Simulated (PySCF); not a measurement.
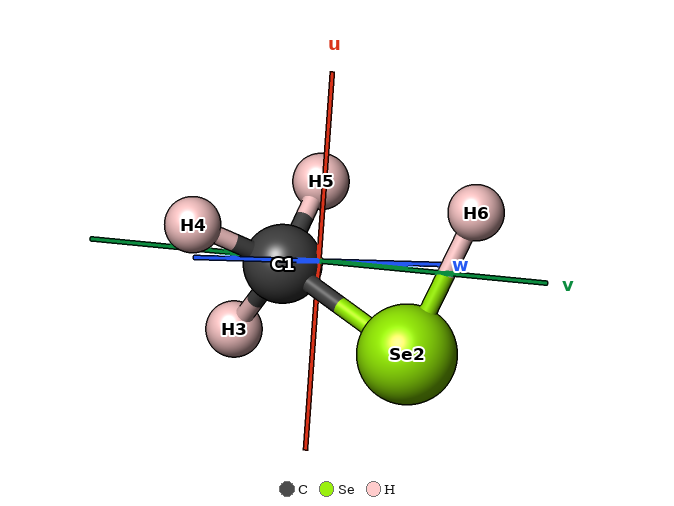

The lines u, v and w are the principal axes of the static dipole polarisability. Geometry: a frame of a GFN2-xTB molecular-dynamics simulation, not a minimum. Computed with PBE0/def2-SVPD (PySCF 2.14.0).

Question. Along which axis is the molecule most polarisable, and along which least?

Answer. Most along v, least along w.

Question. Give the three principal values.

Answer. u 45.2, v 51.9, w 40.4 bohr³; mean 45.8, anisotropy 10.0 bohr³.

Run time: the TDDFT PBE0/def2-SVPD run behind this (6 atoms in its input) took 8.9 s of wall time on one thread (processor not recorded).
